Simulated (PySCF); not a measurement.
Geometry relaxation, with input and output: C2H9FO2Si2 (part 1 of 2)

C2H9FO2Si2, SMILES CO[Si](O)(F)C[SiH3], computed with PBE0-D3(BJ)/def2-SVP geometry optimisation, gas phase (PySCF 2.14.0).

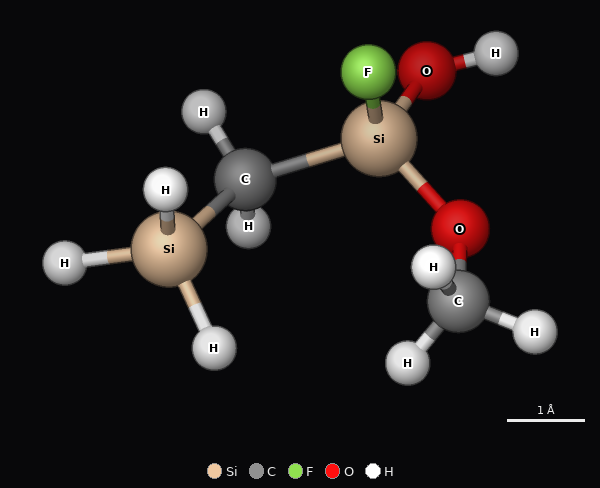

*The starting structure (ball-and-stick view, seen at a tilt).*

Bond lengths as drawn: C–H 1.08 to 1.11 Å, C–O 1.40 Å, C–Si 1.90 to 1.91 Å, F–Si 1.60 Å, H–O 0.93 Å, H–Si 1.45 to 1.47 Å and O–Si 1.59 to 1.63 Å.

**Input**
```
{"job": {"xc": "PBE0", "basis": "def2-SVP", "d3": "d3bj", "grid": 2, "kind": "geom", "shake": 0.01}, "charge": 0, "multiplicity": 1}
Si     0.853770    -0.807620     0.423964
C      0.556655     0.967682     1.043237
Si    -1.226937     1.627929     0.828688
F     -0.216140    -1.740520     1.151722
O      0.677902    -1.073871    -1.176091
C     -0.460540    -0.959478    -1.978604
O      2.324572    -1.266735     0.828042
H      0.840574     1.007488     2.096563
H      1.253585     1.650412     0.561885
H     -1.294618     2.934737     1.508101
H     -2.197804     0.716180     1.432499
H     -1.507905     1.810201    -0.581412
H     -0.290893    -1.519197    -2.897834
H     -1.351200    -1.370240    -1.466520
H     -0.651114     0.069431    -2.230557
H      2.678641    -2.057715     0.478462
```

The first line tells a small driver script what to run in PySCF; the rest is the geometry in Å.

Launched with:
```bash
OMP_NUM_THREADS=1 python <driver script> task.json out
```

**Output**
```
step   0  E = -910.03407041  max force = 0.037734
step   1  E = -910.04139794  max force = 0.003179
step   2  E = -910.04157850  max force = 0.001251
step   3  E = -910.04162653  max force = 0.000724
step   4  E = -910.04165964  max force = 0.000786
step   5  E = -910.04169584  max force = 0.000966
step   6  E = -910.04172017  max force = 0.001021
step   7  E = -910.04174313  max force = 0.000633
step   8  E = -910.04176134  max force = 0.000684
step   9  E = -910.04177897  max force = 0.001041
step  10  E = -910.04180248  max force = 0.001429
step  11  E = -910.04187931  max force = 0.001671
step  12  E = -910.04203315  max force = 0.002547
step  13  E = -910.04210278  max force = 0.001865
step  14  E = -910.04216564  max force = 0.000613
step  15  E = -910.04217948  max force = 0.000393
optimisation converged
```

**Trajectory as extended XYZ (Å, eV, eV/Å), 16 frames, from step=0 to step=15**
```
16
Properties=species:S:1:pos:R:3:forces:R:3 step=0 energy=-24763.28838
Si    0.8538   -0.8076    0.4240   -0.8584   1.9404  -0.0851
C     0.5567    0.9677    1.0432   -0.5672  -1.0537  -0.5896
Si   -1.2269    1.6279    0.8287    1.3129  -0.1146   0.6828
F    -0.2161   -1.7405    1.1517   -0.8829  -0.6322   0.5293
O     0.6779   -1.0739   -1.1761    0.1992   0.0652  -0.3711
C    -0.4605   -0.9595   -1.9786    0.0160  -0.7213   0.6554
O     2.3246   -1.2667    0.8280    1.1007   0.8570   1.0350
H     0.8406    1.0075    2.0966   -0.0849  -0.1465   0.4719
H     1.2536    1.6504    0.5619    0.2582   0.2932  -0.4547
H    -1.2946    2.9347    1.5081   -0.1554   0.3759   0.1391
H    -2.1978    0.7162    1.4325   -0.4174  -0.3688   0.1813
H    -1.5079    1.8102   -0.5814   -0.2607   0.0918  -0.8572
H    -0.2909   -1.5192   -2.8978   -0.0308  -0.1943  -0.3285
H    -1.3512   -1.3702   -1.4665   -0.0032   0.0127  -0.1405
H    -0.6511    0.0694   -2.2306   -0.2231   0.8964  -0.2806
H     2.6786   -2.0577    0.4785    0.5969  -1.3013  -0.5876
16
Properties=species:S:1:pos:R:3:forces:R:3 step=1 energy=-24763.48777
Si    0.7962   -0.7959    0.4638   -0.1635   0.0720  -0.0760
C     0.5480    0.9415    1.0440    0.0405   0.1462   0.1194
Si   -1.1754    1.6951    0.8951   -0.0433  -0.1352  -0.0363
F    -0.3351   -1.7289    1.1738    0.0927   0.0590  -0.0418
O     0.6407   -1.0283   -1.1585    0.0276  -0.0180   0.0524
C    -0.5308   -0.9665   -1.9251    0.0387   0.1078  -0.1258
O     2.3021   -1.2786    0.8902    0.0849  -0.0684   0.0582
H     0.8371    0.9721    2.1118   -0.0317  -0.0362  -0.0556
H     1.2634    1.6020    0.5205   -0.0323  -0.0940  -0.0109
H    -1.2541    3.0271    1.5703    0.0622  -0.0272   0.0097
H    -2.1990    0.7872    1.4975    0.0190   0.0332   0.0165
H    -1.5286    1.8880   -0.5443    0.0010   0.0186  -0.0230
H    -0.3786   -1.5369   -2.8552   -0.0090  -0.0055   0.0387
H    -1.4020   -1.3901   -1.4001   -0.0270  -0.0412   0.0559
H    -0.7685    0.0758   -2.2066   -0.0053  -0.0537   0.0214
H     2.6385   -2.0910    0.4984   -0.0545   0.0428  -0.0029
16
Properties=species:S:1:pos:R:3:forces:R:3 step=2 energy=-24763.49269
Si    0.7941   -0.7844    0.4583   -0.0643   0.0010  -0.0355
C     0.5456    0.9452    1.0472    0.0319   0.0632   0.0515
Si   -1.1758    1.6920    0.8943   -0.0358  -0.0297  -0.0264
F    -0.3381   -1.7189    1.1597    0.0114   0.0063  -0.0121
O     0.6467   -1.0163   -1.1638    0.0464   0.0291  -0.0025
C    -0.5267   -0.9704   -1.9287   -0.0349  -0.0158  -0.0044
O     2.2954   -1.2754    0.8953    0.0570  -0.0188   0.0477
H     0.8301    0.9678    2.1145   -0.0139  -0.0201  -0.0088
H     1.2640    1.5999    0.5248   -0.0055  -0.0174  -0.0182
H    -1.2314    3.0191    1.5785    0.0124   0.0063   0.0054
H    -2.2016    0.7923    1.5014    0.0069   0.0096   0.0094
H    -1.5291    1.8968   -0.5448    0.0031   0.0009   0.0025
H    -0.3701   -1.5408   -2.8570    0.0007  -0.0031   0.0058
H    -1.3856   -1.4129   -1.3948   -0.0051  -0.0023  -0.0057
H    -0.7873    0.0657   -2.2070    0.0074  -0.0058   0.0091
H     2.6237   -2.0872    0.4979   -0.0176  -0.0036  -0.0178
16
Properties=species:S:1:pos:R:3:forces:R:3 step=3 energy=-24763.49399
Si    0.7928   -0.7774    0.4544   -0.0108  -0.0088   0.0034
C     0.5446    0.9499    1.0519    0.0145  -0.0096  -0.0043
Si   -1.1764    1.6965    0.8967   -0.0025   0.0145  -0.0036
F    -0.3432   -1.7144    1.1443   -0.0221  -0.0092   0.0035
O     0.6532   -1.0045   -1.1688    0.0223   0.0334  -0.0205
C    -0.5232   -0.9788   -1.9314   -0.0279  -0.0372   0.0173
O     2.2905   -1.2775    0.8987    0.0199   0.0068   0.0289
H     0.8252    0.9651    2.1195   -0.0002  -0.0061   0.0083
H     1.2655    1.6015    0.5302    0.0009   0.0118  -0.0068
H    -1.2202    3.0230    1.5839   -0.0071   0.0066  -0.0042
H    -2.2036    0.8026    1.5082   -0.0002  -0.0016   0.0050
H    -1.5295    1.9055   -0.5419    0.0010  -0.0067   0.0040
H    -0.3564   -1.5411   -2.8625    0.0035   0.0016  -0.0054
H    -1.3718   -1.4430   -1.3987    0.0110   0.0074  -0.0053
H    -0.8054    0.0531   -2.2018   -0.0002   0.0089  -0.0037
H     2.6118   -2.0879    0.4927   -0.0022  -0.0119  -0.0166
16
Properties=species:S:1:pos:R:3:forces:R:3 step=4 energy=-24763.49489
Si    0.7901   -0.7713    0.4517    0.0239  -0.0139   0.0222
C     0.5448    0.9534    1.0580   -0.0016  -0.0373  -0.0280
Si   -1.1752    1.7030    0.8997    0.0184   0.0278   0.0131
F    -0.3534   -1.7099    1.1268   -0.0273  -0.0099   0.0059
O     0.6600   -0.9879   -1.1740    0.0043   0.0319  -0.0214
C    -0.5192   -0.9872   -1.9340   -0.0116  -0.0404   0.0203
O     2.2837   -1.2818    0.9034   -0.0163   0.0098   0.0048
H     0.8217    0.9620    2.1264    0.0087   0.0051   0.0100
H     1.2683    1.6034    0.5378    0.0018   0.0204   0.0073
H    -1.2131    3.0317    1.5835   -0.0124   0.0035  -0.0098
H    -2.2035    0.8144    1.5167   -0.0038  -0.0049   0.0012
H    -1.5272    1.9087   -0.5393   -0.0023  -0.0091   0.0008
H    -0.3390   -1.5358   -2.8707    0.0039   0.0047  -0.0081
H    -1.3524   -1.4802   -1.4033    0.0073   0.0089  -0.0040
H    -0.8305    0.0391   -2.1930   -0.0015   0.0103  -0.0068
H     2.5989   -2.0890    0.4859    0.0083  -0.0068  -0.0073
16
Properties=species:S:1:pos:R:3:forces:R:3 step=5 energy=-24763.49588
Si    0.7839   -0.7633    0.4492    0.0491  -0.0168   0.0251
C     0.5456    0.9580    1.0681   -0.0167  -0.0432  -0.0321
Si   -1.1717    1.7141    0.9063    0.0249   0.0216   0.0198
F    -0.3736   -1.7023    1.1008   -0.0171  -0.0013   0.0032
O     0.6684   -0.9610   -1.1807   -0.0225   0.0199  -0.0065
C    -0.5120   -1.0009   -1.9394    0.0144  -0.0236   0.0083
O     2.2703   -1.2899    0.9109   -0.0497   0.0022  -0.0212
H     0.8190    0.9590    2.1375    0.0144   0.0117   0.0055
H     1.2726    1.6067    0.5511    0.0030   0.0195   0.0176
H    -1.2048    3.0493    1.5779   -0.0085   0.0013  -0.0110
H    -2.2013    0.8346    1.5340   -0.0048  -0.0033  -0.0019
H    -1.5243    1.9074   -0.5341   -0.0053  -0.0088  -0.0031
H    -0.3085   -1.5249   -2.8855    0.0019   0.0043  -0.0052
H    -1.3208   -1.5387   -1.4153    0.0029   0.0066  -0.0004
H    -0.8689    0.0149   -2.1812   -0.0027   0.0053  -0.0056
H     2.5802   -2.0905    0.4760    0.0165   0.0048   0.0076
16
Properties=species:S:1:pos:R:3:forces:R:3 step=6 energy=-24763.49654
Si    0.7768   -0.7581    0.4490    0.0470  -0.0132   0.0092
C     0.5462    0.9610    1.0764   -0.0169  -0.0233  -0.0161
Si   -1.1685    1.7229    0.9130    0.0145   0.0052   0.0131
F    -0.3935   -1.6946    1.0822   -0.0036   0.0063  -0.0009
O     0.6727   -0.9398   -1.1841   -0.0325   0.0070   0.0103
C    -0.5045   -1.0115   -1.9462    0.0270  -0.0019  -0.0038
O     2.2563   -1.2979    0.9185   -0.0525  -0.0072  -0.0277
H     0.8195    0.9590    2.1460    0.0111   0.0079  -0.0006
H     1.2754    1.6093    0.5616    0.0017   0.0106   0.0156
H    -1.1984    3.0666    1.5675   -0.0003   0.0006  -0.0082
H    -2.1986    0.8530    1.5538   -0.0026   0.0011  -0.0013
H    -1.5252    1.8984   -0.5286   -0.0049  -0.0064  -0.0038
H    -0.2805   -1.5154   -2.8986    0.0002   0.0007  -0.0008
H    -1.2947   -1.5828   -1.4300   -0.0026   0.0012   0.0015
H    -0.8959   -0.0056   -2.1766   -0.0010  -0.0004  -0.0018
H     2.5669   -2.0920    0.4718    0.0154   0.0115   0.0152
16
Properties=species:S:1:pos:R:3:forces:R:3 step=7 energy=-24763.49717
Si    0.7665   -0.7534    0.4507    0.0261  -0.0037  -0.0162
C     0.5462    0.9641    1.0851   -0.0059   0.0089   0.0080
Si   -1.1657    1.7319    0.9218   -0.0045  -0.0139   0.0007
F    -0.4203   -1.6831    1.0639    0.0081   0.0102  -0.0047
O     0.6756   -0.9183   -1.1853   -0.0291  -0.0073   0.0249
C    -0.4927   -1.0226   -1.9573    0.0281   0.0204  -0.0129
O     2.2360   -1.3089    0.9306   -0.0325  -0.0141  -0.0185
H     0.8225    0.9622    2.1540    0.0021  -0.0025  -0.0057
H     1.2769    1.6116    0.5708   -0.0018  -0.0012   0.0055
H    -1.1889    3.0889    1.5481    0.0081   0.0014  -0.0037
H    -2.1944    0.8776    1.5859    0.0012   0.0064   0.0018
H    -1.5332    1.8780   -0.5206   -0.0022  -0.0027  -0.0026
H    -0.2438   -1.5063   -2.9140   -0.0014  -0.0042   0.0035
H    -1.2662   -1.6258   -1.4531   -0.0056  -0.0042   0.0020
H    -0.9173   -0.0281   -2.1796    0.0020  -0.0054   0.0022
H     2.5526   -2.0953    0.4745    0.0074   0.0121   0.0158
16
Properties=species:S:1:pos:R:3:forces:R:3 step=8 energy=-24763.49766
Si    0.7530   -0.7490    0.4539   -0.0027   0.0089  -0.0352
C     0.5451    0.9680    1.0927    0.0090   0.0340   0.0239
Si   -1.1646    1.7403    0.9324   -0.0204  -0.0252  -0.0082
F    -0.4537   -1.6670    1.0457    0.0114   0.0077  -0.0068
O     0.6785   -0.8994   -1.1842   -0.0118  -0.0172   0.0276
C    -0.4748   -1.0330   -1.9729    0.0169   0.0312  -0.0134
O     2.2089   -1.3234    0.9491   -0.0006  -0.0138   0.0011
H     0.8274    0.9686    2.1602   -0.0067  -0.0137  -0.0070
H     1.2762    1.6132    0.5757   -0.0060  -0.0091  -0.0057
H    -1.1751    3.1149    1.5190    0.0118   0.0027  -0.0006
H    -2.1883    0.9093    1.6328    0.0044   0.0096   0.0053
H    -1.5516    1.8454   -0.5088    0.0011   0.0002  -0.0008
H    -0.1982   -1.5007   -2.9301   -0.0019  -0.0074   0.0055
H    -1.2366   -1.6625   -1.4836   -0.0058  -0.0065   0.0007
H    -0.9268   -0.0501   -2.1936    0.0048  -0.0069   0.0041
H     2.5347   -2.1022    0.4871   -0.0034   0.0054   0.0096
```

Timing: the PBE0-D3(BJ)/def2-SVP geometry optimisation behind this (16 atoms in its input) needed 3.7 min of wall time on one thread of Arm Neoverse V2, with a peak memory of 0.78 GiB. The host was shared with other jobs, which can slow a run.
